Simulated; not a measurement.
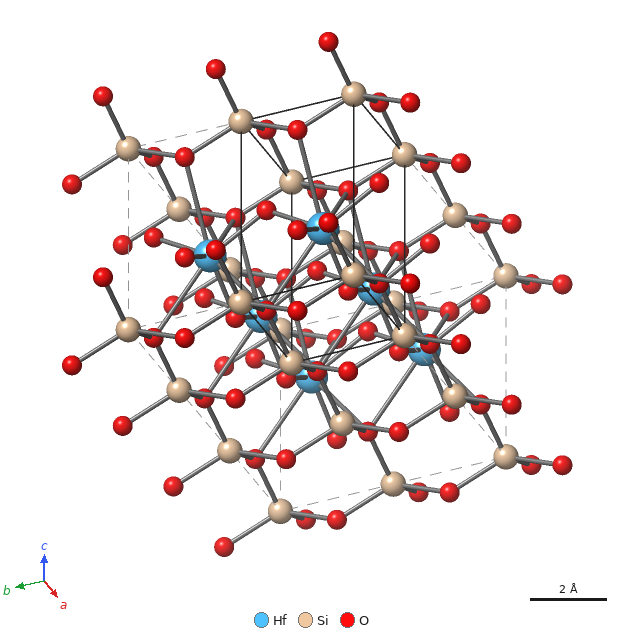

An orthographic ball-and-stick view of the structure, from a general direction. The solid box is one conventional unit cell, and 3×2×1 cells are shown. Some atoms of the next cells are drawn as well.

HfSiO4, space group P-4m2 (No. 115), a = 3.29 Å, b = 3.29 Å, c = 5.70 Å, α = 90.00°, β = 90.00°, γ = 90.00°.

The numbers come from an electronic-structure code, difference of finished runs, DFT, PBE, plane waves, PAW, using a basis cut at 420 eV.

Question: Does it come out as a metal, or with a gap?

Answer: A semiconductor at this level, with a gap of 2.49 eV.

The initial geometry was a structure type filled with these elements by a generator (whether the compound takes this form wasn't checked). Earlier steps of the study, as a rule a relaxation of our own, may have changed the cell and positions, so they can lie some per cent off the listed ones. The program was used for an electronic-structure calculation on it.
